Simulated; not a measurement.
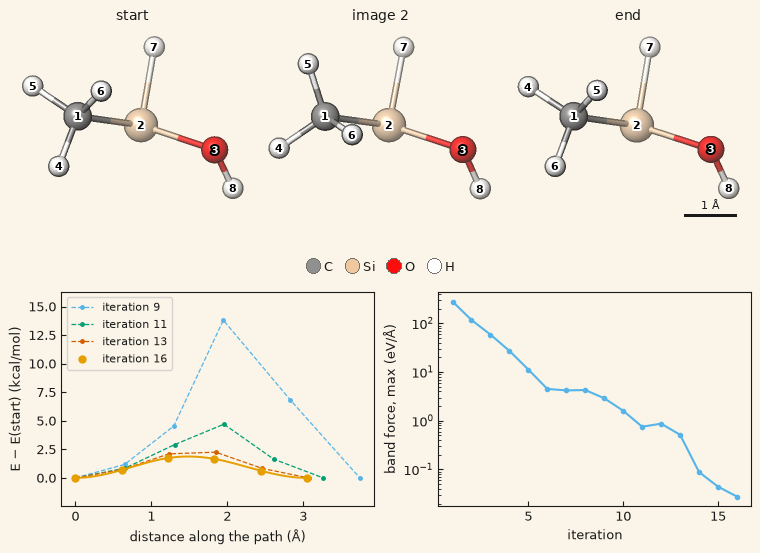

A search for the minimum-energy path of CH₅OSi (charge −1) by the nudged elastic band. Images are numbered from 0 (start) to 5 (end). The plot follows the band through its iterations. The picture is a ball-and-stick view, seen at a tilt.

Level of theory: RKS BHLYP/def2-SVP. Run with 4 movable images; no climbing image; force threshold 0.03 eV/Å; iteration limit 60; starting path through a guess of the saddle point.

**Judge this run.**

The run is converged, with reservations. The band converged in 16 iterations. The largest component of the band force went from 280 to 0.028 eV/Å. No image climbed, so unless symmetry puts the highest image on the saddle point, the true maximum along this path can be higher. The first iteration put the highest image at 1761.82 kcal/mol. The two ends have the same energy, and the highest point, image 2, lies 1.74 kcal/mol above the start.

Limits of the set-up: the basis has no diffuse functions, which an anion needs.

Timing: the BHLYP/def2-SVP path search behind this (8 atoms in its input) needed 2.3 min on one thread of Arm Neoverse V1, with a peak memory of 0.13 GiB. The host was shared, and the program was a development build.
